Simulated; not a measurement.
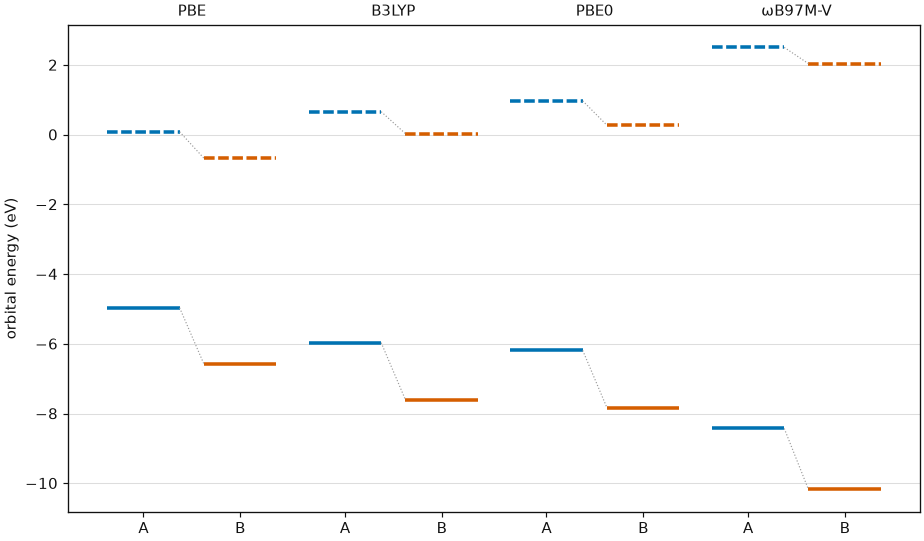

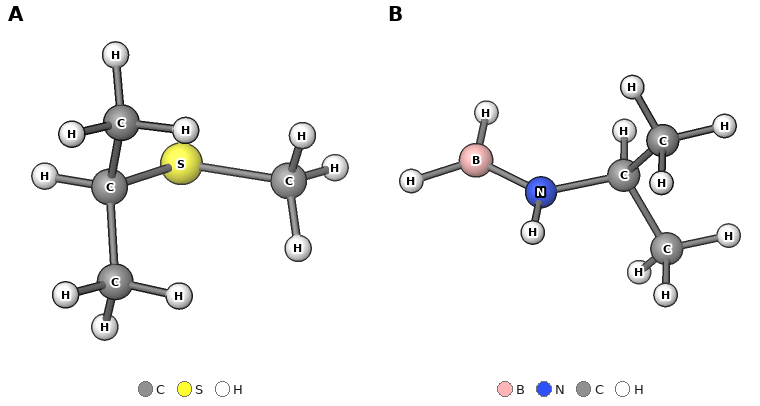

One change: A, C₄H₁₀S (SMILES CSC(C)C), becomes B, C₃H₁₀BN (SMILES BNC(C)C). CH₃S (bound through S) on C is replaced by BNH₃ (bound through N). HOMO (solid) and LUMO (dashed) computed in def2-TZVPP at PBE0-D4/def2-TZVP geometries, both minima by their frequencies, gas phase. Empty levels above zero depend strongly on the basis.

Q: What does the change do to HOMO and LUMO?

A: PBE: the HOMO falls by 1.61 eV, the LUMO falls by 0.76 eV, and the separation goes from 5.05 to 5.90 eV. B3LYP: the HOMO falls by 1.63 eV, the LUMO falls by 0.63 eV, and the separation goes from 6.63 to 7.63 eV. PBE0: the HOMO falls by 1.64 eV, the LUMO falls by 0.70 eV, and the separation goes from 7.16 to 8.10 eV. ωB97M-V: the HOMO falls by 1.75 eV, the LUMO falls by 0.46 eV, and the separation goes from 10.93 to 12.21 eV.

Q: Do the functionals agree on the effect?

A: They agree on the direction for both levels; the HOMO shift lies between −1.75 and −1.61 eV and the LUMO shift between −0.76 and −0.46 eV, while the separations themselves differ by up to 6.3 eV between functionals.

Known limits of this run: one conformer of each flexible molecule.
